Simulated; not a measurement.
A series of calculations on CH5BO

### Relaxation

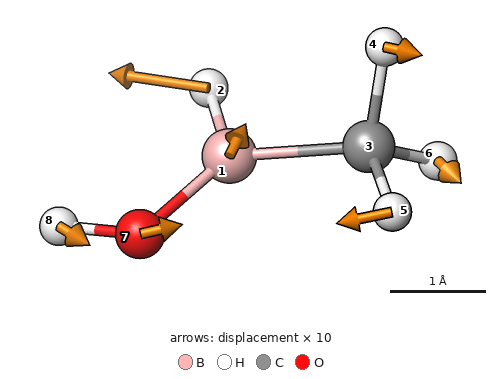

This is a relaxation of CH5BO. The starting structure is drawn; orange arrows show the displacements, 10 times their true length. The two geometries are superimposed by the best rigid fit.

Style: ball-and-stick. Shown from a free direction.

The run was meant to prepare an end point of a later path (reaction) calculation, from a guessed geometry; whether the relaxed structure still is that end point isn't judged here.

Level of theory: RKS PBE/def2-SVP. Set-up: no spin polarisation; force threshold 0.03 eV/Å; at most 50 steps.

What did the optimiser do to the structure, and how much energy did it gain?

Answer. The largest move after the best rigid fit is that of H2, 0.12 Å. By element the largest moves are H 0.12 Å, O 0.05 Å, B 0.05 Å, C 0.01 Å. Some distances before and after: B1–H2 1.195 → 1.229 Å, B1–C3 1.575 → 1.569 Å, B1–O7 1.360 → 1.365 Å. Among the angles between lasting bonds that change: H2–B1–C3 114.2° → 121.5°, H2–B1–O7 123.0° → 119.0°, C3–B1–O7 122.8° → 119.6°. After 3 accepted moves (4 points after the start) the energy has fallen by 4.76 kJ/mol. The largest force component goes from 0.78 to 0.023 eV/Å. The line search rejected the trial step at point 3 of the run, counted from 0. The run took 5.4 s on 1 thread of Intel(R) Xeon(R) 6975P-C (Granite Rapids) (shared host), peak memory 0.15 GiB.

### Relaxation

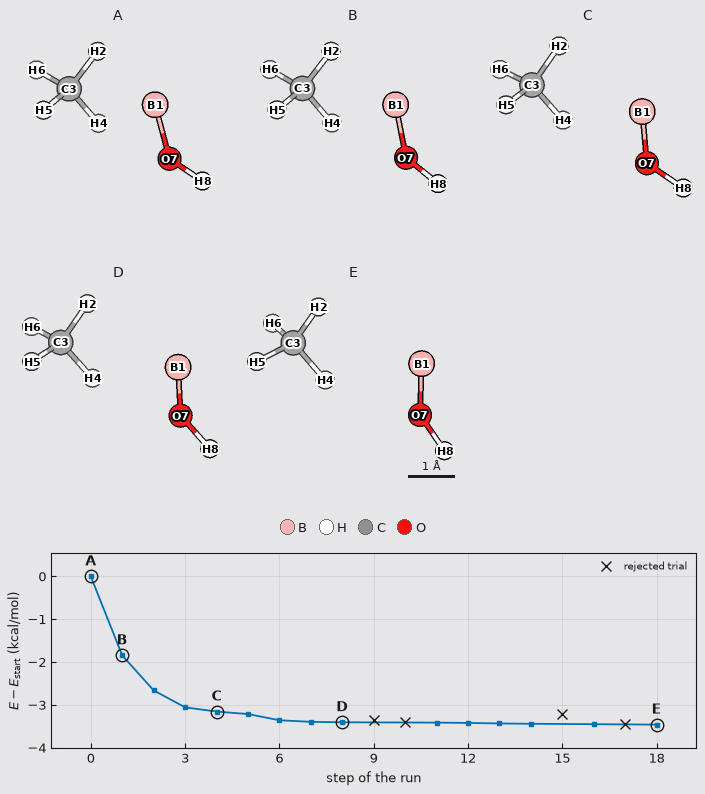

Frames of a relaxation of CH₅BO, marked on the history of the run. A ball-and-stick model, seen from a free direction.

The run was meant to prepare an end point of a later path (reaction) calculation, from a guessed geometry; whether the relaxed structure still is that end point isn't judged here.

Computed with RKS PBE/def2-SVP. (no spin polarisation; force threshold 0.03 eV/Å; at most 50 steps)

What happens along the run?

The energy falls by 3.46 kcal/mol in 14 accepted moves (18 points after the start). The largest force component goes from 0.47 to 0.019 eV/Å. The line search rejected the trial steps at points 9, 10, 15, 17 of the run, counted from 0. The forces were under the threshold at step 8 (counted from 0), but the run went on from there. B1 moves most after the best rigid fit: 0.81 Å. By element the largest moves are B 0.81 Å, H 0.59 Å, O 0.41 Å, C 0.28 Å. Among the contacts that change: B1–O7 1.310 → 1.305 Å. Among the angles between lasting bonds that change: B1–O7–H8 117.3° → 123.1°. Cost: 13 s on 1 thread of Intel(R) Xeon(R) 6975P-C (Granite Rapids), with other jobs on the host, peak memory 0.14 GiB. From step 0 to 1: B1 moves most (0.19 Å), energy −1.84 kcal/mol. From step 1 to 4: B1 moves most (0.41 Å), energy −1.31 kcal/mol. From step 4 to 8: B1 moves most (0.16 Å), energy −0.25 kcal/mol. From step 8 to 18: H5 moves most (0.27 Å), energy −0.05 kcal/mol.

Limits of the set-up: the start holds two separate molecules, 2.4 Å apart at their closest, whose relative position is a soft coordinate and is computed without a dispersion correction.

### Path

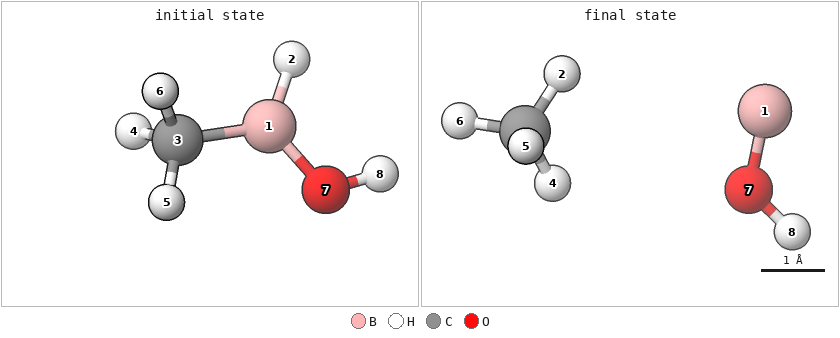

The two relaxed end points of a path for CH$_{5}$BO. Style: ball-and-stick. Shown at a tilt.

Theory: RKS PBE/def2-SVP.

Settings: 5 movable images; climbing image; force threshold 0.05 eV/Å; iteration limit 60.

Start:
```xyz
8

B     0.2246   -0.2077    0.3017
H    -0.0974   -0.4900    1.4534
C     1.7249    0.0201   -0.0969
H     2.3072   -0.9065    0.1050
H     1.8716    0.3060   -1.1573
H     2.1836    0.7961    0.5539
O    -0.7492   -0.0970   -0.6483
H    -1.6357   -0.2677   -0.2831
```

End:
```xyz
8

B    -1.6641    0.2231    0.4800
H     1.5765    0.4658    1.0973
C     2.1993    0.1172    0.2518
H     1.7300   -0.7754   -0.2021
H     2.2692    0.9205   -0.5055
H     3.2128   -0.1383    0.6149
O    -1.4009   -0.6270   -0.4744
H    -2.0932   -1.0326   -1.0337
```

Q: Predict the minimum-energy path and its barrier.

A: The highest point, image 3, lies 392.1 kJ/mol above the start and 128.6 kJ/mol above the end; the end is at +263.5 kJ/mol relative to the start. Breaking: B1–C3 (1.57 → 2.07 at the top → 3.87 Å), B1–H2 (1.23 → 1.25 at the top → 3.31 Å). Forming: H2–C3 (2.45 → 1.50 at the top → 1.11 Å). The band converged in 18 iterations, with a climbing image at the top. At the top, the vibrational analysis gives one imaginary mode (1286i cm⁻¹), as a transition state must have.

Energies of the converged images:

| image | path (Å) | E (kJ/mol) |
| --- | --- | --- |
| 0 | 0.00 | 0.0 |
| 1 | 0.80 | 2.4 |
| 2 | 1.60 | 78.3 |
| 3 | 2.40 | 392.1 |
| 4 | 3.30 | 279.1 |
| 5 | 4.20 | 264.0 |
| 6 | 5.10 | 263.5 |

The geometry at the top of the path:

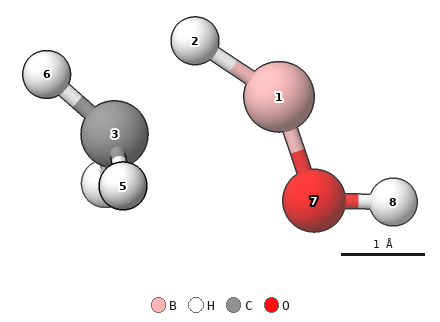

The run took 61 s on 1 thread of Intel(R) Xeon(R) 6975P-C (Granite Rapids) (shared host), peak memory 0.12 GiB.
